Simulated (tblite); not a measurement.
Geometry relaxation of C$_{6}$H$_{9}$FSi

- system: C$_{6}$H$_{9}$FSi
- method: GFN2-xTB geometry optimisation, gas phase (tblite 0.8.0)

It belongs to a series of runs on one base structure; here: constitutional isomer.

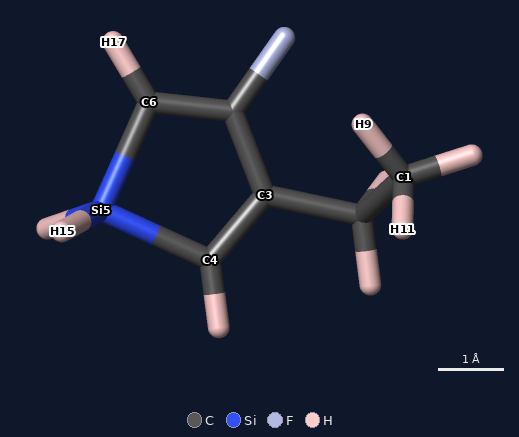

The starting structure (stick view, seen at a tilt; atoms are numbered from 1 in the order of the input).

Input file
```
{"job": {"kind": "relax", "xc": "GFN2-xTB", "basis": "xTB"}, "charge": 0, "multiplicity": 1}
C     -2.303800     0.230800     0.334900
C     -1.461900    -0.759900    -0.398900
C     -0.003900    -0.311600    -0.203200
C      0.711400    -0.010200    -1.272500
Si     2.395500     0.491500    -0.637900
C      1.839300     0.221600     1.091300
C      0.593700    -0.176600     1.053300
F     -0.064400    -0.452800     2.253900
H     -1.686100     0.702700     1.116800
H     -3.257600    -0.186800     0.748700
H     -2.541100     1.054400    -0.408400
H     -1.674600    -0.849400    -1.462400
H     -1.591900    -1.768500     0.100600
H      0.487300    -0.037200    -2.303900
H      2.666600     1.904000    -0.927400
H      3.428000    -0.415900    -1.073000
H      2.456700     0.375900     1.978400
```

The first line tells a small driver script what to run in tblite; the rest is the geometry in Å.

Hardware: 1 CPU thread, shared host.

Run as:
```bash
OMP_NUM_THREADS=1 python <driver script> task.json out
```

Log
```
step      E/eV     max force
  0    -648.21880    4.340
  1    -648.58337    1.156
  2    -648.63346    0.572
  3    -648.67529    0.466
  4    -648.71755    0.548
  5    -648.74182    0.450
  6    -648.75860    0.321
  7    -648.76638    0.225
  8    -648.77372    0.278
  9    -648.78228    0.268
 10    -648.79109    0.242
 11    -648.79820    0.216
 12    -648.80469    0.184
 13    -648.81073    0.204
 14    -648.81587    0.153
 15    -648.81938    0.122
 16    -648.82176    0.122
 17    -648.82375    0.121
 18    -648.82580    0.110
 19    -648.82821    0.114
 20    -648.83069    0.122
 21    -648.83267    0.094
 22    -648.83411    0.092
 23    -648.83562    0.089
 24    -648.83781    0.106
 25    -648.84064    0.131
 26    -648.84356    0.117
 27    -648.84630    0.121
 28    -648.84902    0.132
 29    -648.85202    0.139
 30    -648.85503    0.146
 31    -648.85720    0.113
 32    -648.85871    0.098
 33    -648.86043    0.120
 34    -648.86262    0.115
 35    -648.86468    0.106
 36    -648.86549    0.114
 37    -648.86685    0.079
 38    -648.86763    0.071
 39    -648.86958    0.074
 40    -648.87049    0.082
 41    -648.87133    0.068
 42    -648.87184    0.053
 43    -648.87238    0.052
 44    -648.87274    0.054
 45    -648.87301    0.042
 46    -648.87321    0.034
 47    -648.87337    0.031
 48    -648.87349    0.024
 49    -648.87357    0.021
 50    -648.87364    0.017
 51    -648.87369    0.016
 52    -648.87374    0.016
 53    -648.87378    0.015
 54    -648.87383    0.016
 55    -648.87388    0.017
 56    -648.87393    0.018
 57    -648.87398    0.017
 58    -648.87402    0.013
 59    -648.87406    0.017
 60    -648.87411    0.021
 61    -648.87417    0.017
 62    -648.87422    0.021
 63    -648.87427    0.021
 64    -648.87433    0.021
 65    -648.87440    0.020
 66    -648.87448    0.022
 67    -648.87457    0.026
 68    -648.87466    0.023
 69    -648.87473    0.019
 70    -648.87478    0.013
 71    -648.87481    0.012
 72    -648.87483    0.009
```

Trajectory as extended XYZ (Å, eV, eV/Å), 6 of the 73 frames kept, from step=0 to step=72
```
17
Properties=species:S:1:pos:R:3:forces:R:3 step=0 energy=-648.21880
C    -2.3038    0.2308    0.3349   -1.1990   1.7110  -0.4090
C    -1.4619   -0.7599   -0.3989    1.2090  -1.5170   1.2340
C    -0.0039   -0.3116   -0.2032   -3.5080  -1.3430  -2.1740
C     0.7114   -0.0102   -1.2725    1.8820   0.5670   0.0410
Si    2.3955    0.4915   -0.6379    0.5770   0.7230  -0.9720
C     1.8393    0.2216    1.0913    2.0200   0.5820   1.1440
C     0.5937   -0.1766    1.0533   -0.3850  -0.3350   2.8730
F    -0.0644   -0.4528    2.2539    0.1800   0.0330  -1.1850
H    -1.6861    0.7027    1.1168   -0.8030  -0.2430  -0.0820
H    -3.2576   -0.1868    0.7487    0.9350   0.4670  -0.3590
H    -2.5411    1.0544   -0.4084   -0.0800  -0.6860   1.0000
H    -1.6746   -0.8494   -1.4624   -0.1000  -0.0290   0.1430
H    -1.5919   -1.7685    0.1006    0.2140   0.7580  -0.6210
H     0.4873   -0.0372   -2.3039   -0.7610  -0.2230  -0.4000
H     2.6666    1.9040   -0.9274    0.0770  -0.0690   0.0520
H     3.4280   -0.4159   -1.0730    0.3360  -0.2130  -0.0650
H     2.4567    0.3759    1.9784   -0.5920  -0.1810  -0.2210
17
Properties=species:S:1:pos:R:3:forces:R:3 step=14 energy=-648.81587
C    -2.3596    0.2827    0.3259   -0.0580   0.0860  -0.0140
C    -1.4480   -0.7558   -0.3266    0.0600  -0.1050  -0.0260
C    -0.0156   -0.3431   -0.2684    0.0780   0.0620   0.0150
C     0.7743   -0.0257   -1.3040    0.0590   0.0880   0.0410
Si    2.4694    0.5241   -0.6778   -0.0010   0.0020  -0.0160
C     1.8991    0.2270    1.0925   -0.0520   0.0280  -0.0570
C     0.6439   -0.2182    1.0320    0.0560   0.0410   0.0910
F    -0.0563   -0.5604    2.1361   -0.0370  -0.0280   0.0260
H    -1.8890    0.7402    1.1896    0.0160  -0.0530   0.0980
H    -3.2869   -0.1779    0.6483   -0.1010  -0.0120  -0.0080
H    -2.5914    1.0736   -0.3781   -0.0210   0.1230  -0.0880
H    -1.7349   -0.8987   -1.3676   -0.0690  -0.0760  -0.0580
H    -1.5571   -1.7083    0.1940   -0.0030  -0.0750   0.0730
H     0.4068   -0.0727   -2.3167    0.0630   0.0180   0.0150
H     2.7830    1.9299   -0.9446   -0.0450  -0.0360  -0.0030
H     3.5560   -0.3679   -1.0809   -0.0040  -0.0120   0.0070
H     2.3994    0.3630    2.0364    0.0570  -0.0510  -0.0970
17
Properties=species:S:1:pos:R:3:forces:R:3 step=29 energy=-648.85202
C    -2.3945    0.2899    0.2905    0.0580  -0.0290   0.0010
C    -1.4468   -0.7699   -0.2832    0.1090  -0.0230  -0.0130
C    -0.0163   -0.3122   -0.2589   -0.0390   0.0150   0.0510
C     0.7644    0.0200   -1.3001   -0.0950   0.0040   0.0810
Si    2.4702    0.5474   -0.6939   -0.0810  -0.0780   0.0710
C     1.9337    0.2082    1.0772   -0.0900   0.0160   0.0270
C     0.6665   -0.2048    1.0369   -0.0170  -0.0400   0.0080
F    -0.0258   -0.5629    2.1449    0.0530   0.0150  -0.0620
H    -2.0196    0.6460    1.2471   -0.0430   0.0230  -0.0020
H    -3.3833   -0.1356    0.4527    0.0340   0.0160  -0.0620
H    -2.4847    1.1376   -0.3866    0.0450  -0.0220   0.0230
H    -1.7376   -1.0174   -1.3070    0.0050   0.0060   0.0360
H    -1.5266   -1.6757    0.3295    0.0040   0.0590  -0.0560
H     0.4067   -0.0145   -2.3174   -0.0240  -0.0110   0.0660
H     2.7663    1.9478   -0.9745    0.0220   0.0520   0.0060
H     3.5399   -0.3680   -1.0698    0.0880  -0.0380  -0.1000
H     2.4806    0.2763    2.0027   -0.0290   0.0350  -0.0750
17
Properties=species:S:1:pos:R:3:forces:R:3 step=43 energy=-648.87238
C    -2.3916    0.2905    0.2550   -0.0120   0.0020   0.0210
C    -1.4351   -0.7937   -0.2473   -0.0350   0.0080  -0.0020
C    -0.0173   -0.3197   -0.2144    0.0030  -0.0360  -0.0190
C     0.7284    0.0409   -1.2685    0.0230   0.0190  -0.0030
Si    2.4541    0.5402   -0.7026    0.0300   0.0250  -0.0340
C     1.9519    0.2013    1.0786    0.0080   0.0010  -0.0220
C     0.6861   -0.2151    1.0665   -0.0170  -0.0090  -0.0140
F     0.0065   -0.5594    2.1823    0.0160  -0.0090   0.0320
H    -2.1420    0.5776    1.2738   -0.0060  -0.0020  -0.0080
H    -3.4161   -0.0767    0.2434    0.0260   0.0140  -0.0110
H    -2.3282    1.1732   -0.3791   -0.0010  -0.0150   0.0110
H    -1.7038   -1.0720   -1.2686    0.0120  -0.0020   0.0030
H    -1.5281   -1.6788    0.3882   -0.0270   0.0150   0.0090
H     0.3321    0.0207   -2.2706    0.0220  -0.0260   0.0140
H     2.7655    1.9461   -0.9549   -0.0020   0.0170   0.0100
H     3.5094   -0.3560   -1.1776   -0.0260   0.0020   0.0120
H     2.5211    0.2929    1.9860   -0.0160  -0.0040   0.0010
17
Properties=species:S:1:pos:R:3:forces:R:3 step=58 energy=-648.87402
C    -2.3888    0.2959    0.2509    0.0030  -0.0030  -0.0060
C    -1.4370   -0.7966   -0.2425   -0.0020  -0.0050   0.0010
C    -0.0160   -0.3298   -0.2117   -0.0050   0.0040   0.0010
C     0.7268    0.0368   -1.2665    0.0060  -0.0050   0.0060
Si    2.4497    0.5520   -0.7060    0.0050   0.0020  -0.0040
C     1.9531    0.2053    1.0754    0.0020  -0.0070  -0.0100
C     0.6904   -0.2213    1.0674    0.0020  -0.0090  -0.0050
F     0.0236   -0.5763    2.1883   -0.0050  -0.0010  -0.0040
H    -2.1578    0.5699    1.2773    0.0020  -0.0010   0.0000
H    -3.4157   -0.0598    0.2114   -0.0060   0.0080   0.0080
H    -2.3030    1.1831   -0.3730    0.0080   0.0060  -0.0030
H    -1.7040   -1.0813   -1.2624    0.0040   0.0030   0.0000
H    -1.5421   -1.6744    0.4006    0.0000  -0.0050   0.0060
H     0.3339    0.0023   -2.2694    0.0030   0.0030   0.0090
H     2.7603    1.9607   -0.9465   -0.0100  -0.0050  -0.0030
H     3.4968   -0.3501   -1.1861    0.0020   0.0100   0.0060
H     2.5227    0.2956    1.9828   -0.0100   0.0040  -0.0040
17
Properties=species:S:1:pos:R:3:forces:R:3 step=72 energy=-648.87483
C    -2.3730    0.3061    0.2510   -0.0050   0.0050  -0.0010
C    -1.4407   -0.8033   -0.2428   -0.0040   0.0020   0.0010
C    -0.0159   -0.3486   -0.2143   -0.0020   0.0000   0.0060
C     0.7281    0.0173   -1.2684   -0.0040  -0.0070   0.0020
Si    2.4419    0.5572   -0.7049   -0.0010   0.0010   0.0040
C     1.9457    0.2052    1.0754    0.0010  -0.0010   0.0000
C     0.6884   -0.2367    1.0652    0.0030  -0.0010   0.0030
F     0.0244   -0.6014    2.1847   -0.0040   0.0030  -0.0030
H    -2.1358    0.5763    1.2774    0.0020  -0.0040  -0.0070
H    -3.4077   -0.0272    0.2141    0.0070  -0.0020  -0.0010
H    -2.2694    1.1918   -0.3729    0.0010  -0.0030   0.0020
H    -1.7122   -1.0849   -1.2622   -0.0040   0.0010  -0.0010
H    -1.5565   -1.6787    0.4016    0.0020   0.0020   0.0030
H     0.3362   -0.0166   -2.2713   -0.0020   0.0010  -0.0020
H     2.7158    1.9717   -0.9527    0.0030   0.0080   0.0000
H     3.5131   -0.3202   -1.1746    0.0050  -0.0010  -0.0030
H     2.5105    0.3039    1.9848    0.0010  -0.0020  -0.0030
```

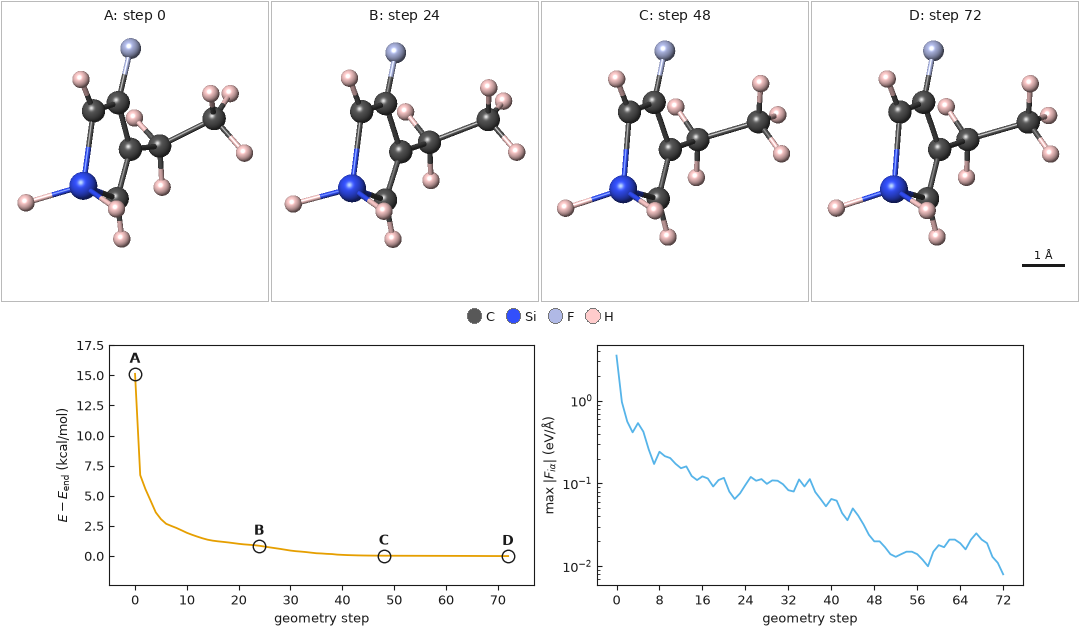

Frames of the relaxation (ball-and-stick view, seen at an oblique angle) above the curves, on which the letters mark them (steps are counted from 0).

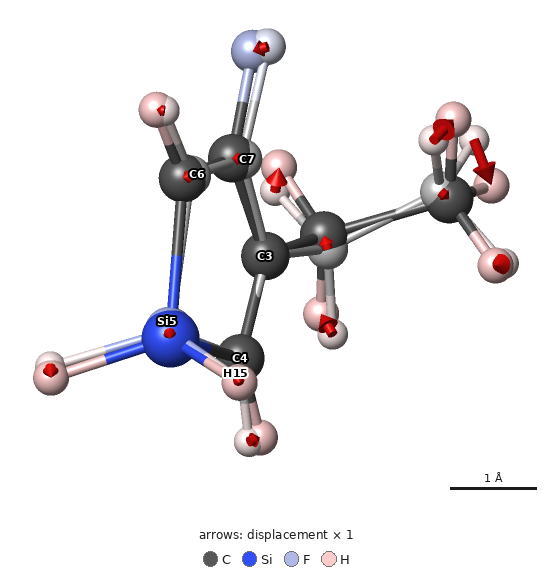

Start (faint) and end (solid) with the displacements as red arrows, at true length (ball-and-stick view, seen at an oblique angle). The two geometries are laid on each other by the best rigid fit. The energy falls by 15.1 kcal/mol in 72 geometry steps. Largest force component: 3.5 eV/Å at the start, 0.008 eV/Å at the end. The atom that moves furthest after the best rigid fit is H10 (0.58 Å). Largest moves by element: H 0.58 Å, F 0.19 Å, C 0.16 Å, Si 0.11 Å. Among the contacts that change: C3–C7 1.398 → 1.465 Å, C1–H11 1.135 → 1.088 Å, Si5–C6 1.836 → 1.881 Å, C7–F8 1.397 → 1.352 Å. Among the angles that change: C3–C4–H14 132.1° → 121.4°, C2–C3–C4 118.5° → 126.6°, Si5–C4–H14 122.0° → 128.2°. (Atoms are counted from 1 in the order of the input.)

Key numbers

| quantity | value |
| --- | --- |
| outcome | converged |
| total energy | −648.8748 eV |
| wall time | 0.51 s |
| peak memory | 0.18 GiB |

Hardware used: one thread of Arm Neoverse V1. The machine was shared with other jobs.
